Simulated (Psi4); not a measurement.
# C4H8 (1-butene) at PBE/6-31G(d) (spherical functions)

What is the vertical singlet–triplet gap of C4H8 (1-butene) at PBE/6-31G* (spherical functions)? The job is set up through a Python script.

Program for the calculation: Psi4 1.11.

## Step 1: The molecule

C4H8: 12 atoms, total charge 0, spin state singlet. As SMILES, `C=CCC`. The coordinates come from a PBE0-D4/def2-TZVP relaxation. This is one conformer, not always the lowest.

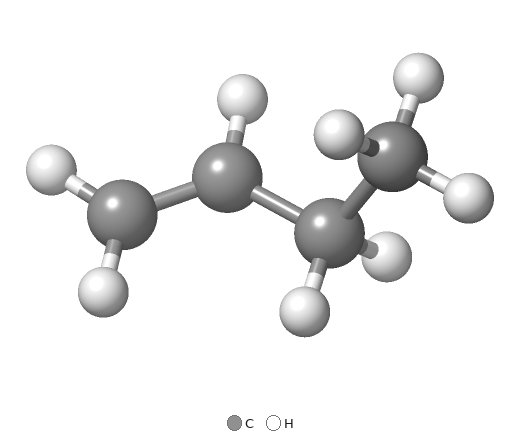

The structure, seen from a chosen angle (carbon grey, hydrogen white).

## Step 2: Energy and forces at PBE/6-31G(d) (spherical functions)

Contents of job.py:

```python
import psi4

psi4.set_memory('1600 MB')
psi4.set_num_threads(1)
psi4.core.set_output_file('run.log', False)

mol = psi4.geometry("""
0 1
C     -0.102800     1.905000     0.560800
C      0.327700     0.889700    -0.174300
C     -0.446000    -0.352500    -0.465500
C      0.258200    -1.608200     0.036200
H     -1.092900     1.899200     1.007100
H      0.512900     2.778300     0.742300
H      1.330000     0.935100    -0.599700
H     -1.442300    -0.274800    -0.019600
H     -0.593000    -0.436900    -1.549400
H      1.253200    -1.704600    -0.406500
H      0.380200    -1.579000     1.121300
H     -0.308300    -2.506700    -0.218800
symmetry c1
no_reorient
no_com
""")

options = {'puream': True, 'e_convergence': 1e-09, 'd_convergence': 1e-08, 'scf_type': 'pk', 'dft_radial_points': 99, 'dft_spherical_points': 590}
psi4.set_options(options)

e_tot, wfn = psi4.gradient("pbe/6-31G*", return_wfn=True)
psi4.oeprop(wfn, "WIBERG_LOWDIN_INDICES", "QUADRUPOLE", "DIPOLE", title="PBE")
print('gradient / Eh bohr^-1')
print(e_tot.np.round(6))
print(f'energy = {wfn.energy():.10f} Eh')
```

Command:

```
python job.py
```

run.log:

```text
[...]
  Running in c1 symmetry.
[...]
  Nuclear repulsion =  117.580101092831953
[...]
  Multiplicity = 1
[...]
  Nalpha       = 16
  Nbeta        = 16
[...]
    Number of basis functions: 72
[...]
   @RKS iter   1:  -156.50384241708372   -1.25455e-01   1.26987e-02 DIIS/ADIIS
[...]
   @RKS iter  12:  -156.98032505071725   -2.78533e-12   4.54543e-09 DIIS
[...]
    Orbital Energies [Eh]
    ---------------------
    Doubly Occupied:
       1A     -9.884722     2A     -9.884268     3A     -9.874205
       4A     -9.871707     5A     -0.720660     6A     -0.651439
       7A     -0.557958     8A     -0.489604     9A     -0.414475
      10A     -0.386819    11A     -0.371217    12A     -0.328837
      13A     -0.323684    14A     -0.292267    15A     -0.284411
      16A     -0.216497
[...]
  @RKS Final Energy:  -156.98032505071725
   => Energetics <=
    Nuclear Repulsion Energy =            117.5801010928319528
    One-Electron Energy =                -442.5145266042634375
    Two-Electron Energy =                 192.4217729441747622
    DFT Exchange-Correlation Energy =     -24.4676724834605395
    Empirical Dispersion Energy =           0.0000000000000000
    VV10 Nonlocal Energy =                  0.0000000000000000
    Total Energy =                       -156.9803250507172550
[...]
  -Total Gradient:
     Atom            X                  Y                   Z
    ------   -----------------  -----------------  -----------------
       1        0.003617933247    -0.009653342594    -0.006883504469
       2       -0.003715900004     0.008475622626     0.006724490655
       3       -0.000729750817    -0.000327730923     0.000128987518
       4        0.000445633490     0.000582991478     0.000156264060
       5        0.006642654190    -0.000670744126    -0.003344918138
       6       -0.003707770691    -0.006587709088    -0.001788509264
       7       -0.006786209382     0.000125185637     0.003104853590
       8        0.006931090985    -0.000267868033    -0.002715605670
       9        0.001432949586     0.001055161776     0.007421237715
      10       -0.006766413247     0.000950124010     0.002804919950
      11       -0.000965706067     0.000006454271    -0.007202837177
      12        0.003601853110     0.006312958505     0.001594720570
[...]
 Multipole Moments:
 ------------------------------------------------------------------------------------
     Multipole            Electronic (a.u.)      Nuclear  (a.u.)        Total (a.u.)
 ------------------------------------------------------------------------------------
 L = 1.  Multiply by 2.5417464519 to convert [e a0] to [Debye]
 Dipole X            :         -0.4924930            0.4958641            0.0033711
 Dipole Y            :         -7.9067933            7.7754671           -0.1313262
 Dipole Z            :          0.2765327           -0.3403397           -0.0638070
 Magnitude           :                                                    0.1460454
 L = 2.  Multiply by 1.3450342976 to convert [e a0^2] to [Debye ang]
 Quadrupole XX       :        -53.9214875           34.8879339          -19.0335536
 Quadrupole XY       :          6.4334631           -6.0317823            0.4016808
[...]
```

The script printed:

```text
gradient / Eh bohr^-1
[[ 3.618e-03 -9.653e-03 -6.884e-03]
 [-3.716e-03  8.476e-03  6.724e-03]
 [-7.300e-04 -3.280e-04  1.290e-04]
 [ 4.460e-04  5.830e-04  1.560e-04]
 [ 6.643e-03 -6.710e-04 -3.345e-03]
 [-3.708e-03 -6.588e-03 -1.789e-03]
 [-6.786e-03  1.250e-04  3.105e-03]
 [ 6.931e-03 -2.680e-04 -2.716e-03]
 [ 1.433e-03  1.055e-03  7.421e-03]
 [-6.766e-03  9.500e-04  2.805e-03]
 [-9.660e-04  6.000e-06 -7.203e-03]
 [ 3.602e-03  6.313e-03  1.595e-03]]
energy = -156.9803250507 Eh
```

It took 20 s on 1 thread of Intel Xeon 6975P-C (Granite Rapids), shared host; peak memory 0.91 GiB.

## Step 3: The triplet at the same level

Contents of c4h8.xyz:

```xyz
12
C4H8
C     -0.102800     1.905000     0.560800
C      0.327700     0.889700    -0.174300
C     -0.446000    -0.352500    -0.465500
C      0.258200    -1.608200     0.036200
H     -1.092900     1.899200     1.007100
H      0.512900     2.778300     0.742300
H      1.330000     0.935100    -0.599700
H     -1.442300    -0.274800    -0.019600
H     -0.593000    -0.436900    -1.549400
H      1.253200    -1.704600    -0.406500
H      0.380200    -1.579000     1.121300
H     -0.308300    -2.506700    -0.218800
```

Contents of run.py:

```python
import psi4

psi4.set_memory(1600000000)
psi4.set_num_threads(1)
psi4.core.set_output_file('psi4.out', False)

with open('c4h8.xyz') as f:
    atoms = ''.join(f.readlines()[2:])
m = psi4.geometry('0 3\n' + atoms + 'symmetry c1\nno_reorient\nno_com')

options = {'basis': '6-31G*', 'reference': 'uks', 'puream': True, 'e_convergence': 1e-09, 'd_convergence': 1e-08, 'scf_type': 'pk', 'dft_radial_points': 99, 'dft_spherical_points': 590, 'maxiter': 200}
psi4.set_options(options)

e = psi4.gradient('pbe')
print('gradient / Eh bohr^-1')
print(e.np.round(6))
```

Command:

```
python run.py
```

psi4.out (excerpt; [...] marks lines left out):

```text
[...]
  Running in c1 symmetry.
[...]
  Nuclear repulsion =  117.580101092831953
[...]
  Multiplicity = 3
[...]
  Nalpha       = 17
  Nbeta        = 15
[...]
    Number of basis functions: 72
[...]
   @UKS iter   1:  -156.34003704255008    3.83501e-02   1.25819e-02 ADIIS/DIIS
[...]
   @UKS iter  13:  -156.81164257904166   -3.09797e-12   7.76107e-09 DIIS
[...]
   @S^2 Observed:                2.006018025E+00
[...]
  @UKS Final Energy:  -156.81164257904166
   => Energetics <=
    Nuclear Repulsion Energy =            117.5801010928319528
    One-Electron Energy =                -442.2463423299211058
    Two-Electron Energy =                 192.3801094737144410
    DFT Exchange-Correlation Energy =     -24.5255108156669515
    Empirical Dispersion Energy =           0.0000000000000000
    VV10 Nonlocal Energy =                  0.0000000000000000
    Total Energy =                       -156.8116425790416599
[...]
 Multipole Moments:
[...]
  -Total Gradient:
     Atom            X                  Y                   Z
    ------   -----------------  -----------------  -----------------
       1        0.067687538981    -0.151649765100    -0.110282166984
       2       -0.067011905084     0.156796595543     0.113243435735
       3       -0.006848297252    -0.016072024076    -0.005435403473
       4       -0.001328967383     0.004766204822    -0.000508984841
       5        0.004699197857    -0.002775094557    -0.003919603504
       6       -0.000897735712    -0.006329550393    -0.002861357015
       7       -0.004681646147     0.002350086338     0.003126417868
       8        0.007701183017     0.000384983168    -0.002642191731
       9        0.003205570171     0.004445807118     0.011160138853
      10       -0.006184229140     0.000356521106     0.002810821918
      11       -0.000839617495    -0.000226272241    -0.006903141664
      12        0.004499510720     0.007953820230     0.002212354007
[...]
```

On the terminal:

```text
gradient / Eh bohr^-1
[[ 0.067688 -0.15165  -0.110282]
 [-0.067012  0.156797  0.113243]
 [-0.006848 -0.016072 -0.005435]
 [-0.001329  0.004766 -0.000509]
 [ 0.004699 -0.002775 -0.00392 ]
 [-0.000898 -0.00633  -0.002861]
 [-0.004682  0.00235   0.003126]
 [ 0.007701  0.000385 -0.002642]
 [ 0.003206  0.004446  0.01116 ]
 [-0.006184  0.000357  0.002811]
 [-0.00084  -0.000226 -0.006903]
 [ 0.0045    0.007954  0.002212]]
```

Run time: 28 s. Hardware: 1 thread of Intel Xeon 6975P-C (Granite Rapids), shared host; peak memory 0.91 GiB.

## Step 4: Results

Level: PBE/6-31G* (spherical functions).

| quantity | value |
| --- | --- |
| singlet: total energy | -156.98033 Eh |
| singlet: dipole moment | 0.37 D |
| singlet: HOMO energy | -5.89 eV |
| singlet: LUMO energy | -0.10 eV |
| singlet: HOMO–LUMO gap | 5.79 eV |
| singlet: largest force on an atom | 0.637 eV/Å |
| triplet: total energy | -156.81164 Eh |
| triplet: dipole moment | 0.24 D |
| triplet: HOMO energy (highest over α and β) | -1.35 eV |
| triplet: ⟨S²⟩ | 2.006 |
| triplet: largest force on an atom | 10.526 eV/Å |
| vertical energy of the triplet above the singlet | 4.590 eV |

In words: At this shape the triplet lies 4.59 eV (106 kcal/mol) above the singlet. The largest force (singlet) is 0.64 eV/Å: the shape isn't a stationary point for this species at this level.
